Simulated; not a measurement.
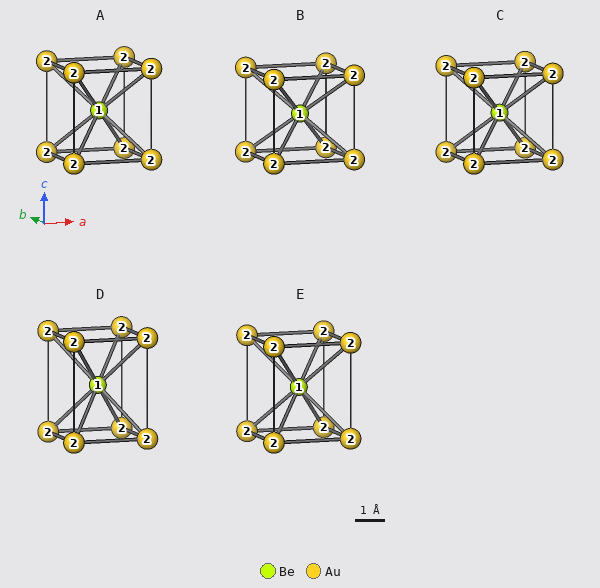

5 geometries from one relaxation of crystalline BeAu (built on the CuAu (L1_0)_123 type) (coarse preliminary run), in shuffled order. The picture is a ball-and-stick view of the cell of the calculation, seen slightly off an axis.

Case: CuAu (L1_0) type (P4/mmm, No. 123).

All numbers below come from DFT PBE, scalar-relativistic, plane waves, PAW. Settings: plane-wave cutoff 420 eV; k-point mesh 6 × 6 × 6; occupations gaussian; smearing width 0.1 eV; no spin polarisation; cell and atoms relaxed; force threshold 0.04 eV/Å; at most 70 steps.

Q: Order the frames from highest to lowest energy.

A: D, E, A, C, B. They are steps 0, 1, 2, 3, 8, at +98.0 meV per atom, +41.9 meV per atom, +17.3 meV per atom, +7.4 meV per atom relative to the last. The atoms keep their places relative to the cell (all moves are under 0.005 Å). Cell: a = b 2.708 → 2.959 Å (+9.3 %), c 3.550 → 2.963 Å (−16.5 %). Volume −0.4 %. Some distances before and after: Au2–Au2 2.708 → 2.959 Å, Be1–Au2 2.611 → 2.564 Å. The space group (tolerance 0.01 Å) goes from P4/mmm (No. 123) to Pm-3m (No. 221). The energy falls by 98.0 meV per atom in 6 accepted moves (8 points after the start). All forces vanish by symmetry, so only the cell relaxes. The pressure goes from 4.46 to 0.12 GPa. The line search rejected the trial step at point 5 of the run. At 1 point the geometry stayed and the basis and grid were re-selected for the new cell (energy shift of 0.9 meV per atom at most each time).

Limits of the set-up: the k-point mesh is coarse for a cell with partly filled bands.

The PBE cell relaxation behind this (2 atoms in its input) took 5.1 s of wall time on one thread of Intel Xeon 6975P-C (Granite Rapids), with a peak memory of 0.34 GiB. The command was `dft run input.yaml --threads 1 --pin off --max-ram 2560MiB --backend cpu --events-out ev --progress --plain --runs-dir out`. The host was shared, so the time is rough. The program was a development build.
